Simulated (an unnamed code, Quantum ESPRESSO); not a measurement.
# PbTe (001), rock salt: a film clamped to its substrate

A thin film takes the in-plane lattice of its substrate and is free along the normal. How do the free axis and the stress follow the misfit? The strained cell has c along the film normal; unstrained it is a = 4.5563 Å, b = 4.5563 Å, c = 6.4435 Å, α = 90.00°, β = 90.00°, γ = 90.00°, with 4 atoms. The symmetry of the cell is held, so distortions that would lower it, which this phase may prefer, aren't tested.

Calculated with the unnamed code, PBEsol, PAW files of the set soft_1, cutoff 600 eV, Fermi–Dirac smearing 0.02 eV, k-mesh 6×6×5, no spin polarisation, no spin-orbit coupling.

Relaxed positions at 0 %:

```
atom       x       y       z
  Pb  0.0000  0.0000  0.0000
  Pb  0.5000  0.5000  0.5000
  Te  0.0000  0.0000  0.5000
  Te  0.5000  0.5000  0.0000
```

```csv
ε∥ (%),a (Å),c (Å),ε⊥ (%),"σ (GPa, tension positive)"
−3,4.4196,6.4596,0.249,−4.74
−1,4.5107,6.4504,0.107,−1.36
0,4.5563,6.4451,0.024,0.02
1,4.6018,6.4394,−0.065,1.21
2,4.6474,6.4327,−0.167,2.25
3,4.6929,6.4263,−0.267,3.15
```

**Question.** A film of this kind shows the reflection with d = c/6 at 2θ = 91.452° (Cu Kα1, λ = 1.5406 Å). What are its in-plane strain and stress?

Least squares with y = y0 + y1 ε + y2 ε² (ε in %) gives ε⊥ = 0.024 + (−0.0863) ε + (−0.0037) ε² and σ = 0.01 + (1.310) ε + (−0.090) ε² GPa. The linear terms put the ratio of free to applied strain at −0.086 and the biaxial modulus at 131 GPa.

Bragg's law gives c = 6λ/(2 sin θ) = 6.4549 Å, so ε⊥ = 0.177 %. Solving the quadratic for the root near zero gives ε∥ = −1.94 % and σ = −2.87 GPa. The run was made at −2 % and its stress is −2.94 GPa.

For a cubic crystal strained in (001), ε⊥/ε∥ = −R with R = 2C12/C11, the modulus is C11 + C12 − 2C12²/C11 = C11(1 + R/2 − R²/2), so C11 = 126 GPa and C12 = 5 GPa.

The negative ε² term means that the crystal stiffens in compression and softens in tension.

The same fit over all rows at other levels or in other programs gives the strain ratio = −0.086 with PBEsol (Quantum ESPRESSO, GBRV).

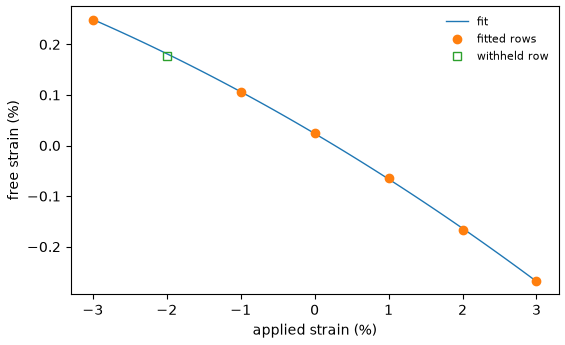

The fitted law, the rows behind it and the withheld row.

Measured cost of this study's runs, whether or not they are used above (PBEsol, TePb), on shared hosts:

| program | run | atoms | k-mesh | cutoff | hardware | runs | wall time |
| --- | --- | --- | --- | --- | --- | --- | --- |
| unnamed code | cell relaxation | 2 | 8×8×8 | 600 eV | 8 threads of Arm Neoverse N1 | 1 | 5.7 s |
| unnamed code | cell relaxation and bands | 4 | 6×6×5 | 600 eV | 8 threads of Arm Neoverse N1 | 7 | 18 to 26 s each |

[Logs are printed without paths, hosts, clocks, repeated set-up lines and the standing remarks that a program may print on its own settings, such as how far it seeks lower states.]

[This study's Quantum ESPRESSO runs used version 7.5.]
